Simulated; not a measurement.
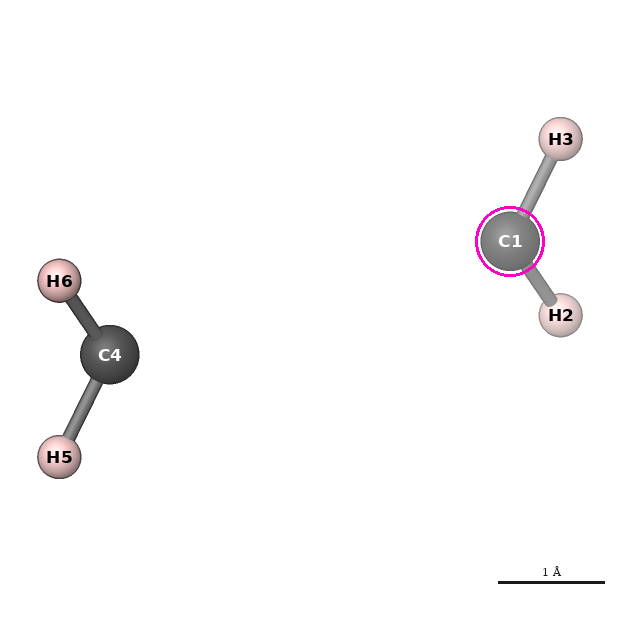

Source: calculation with the program.

Orthographic view. Atoms fade into the background with distance from the viewer. Geometry: a fixed input geometry, not necessarily a minimum.

Which atoms are bonded to the circled atom?

The circled atom is C1; it is bonded to H2, H3.

Which atom is nearest the viewer?

H6, 1.8 Å in front of the mean position.

Which atom is farthest from the viewer?

H2, 1.8 Å behind the mean position.
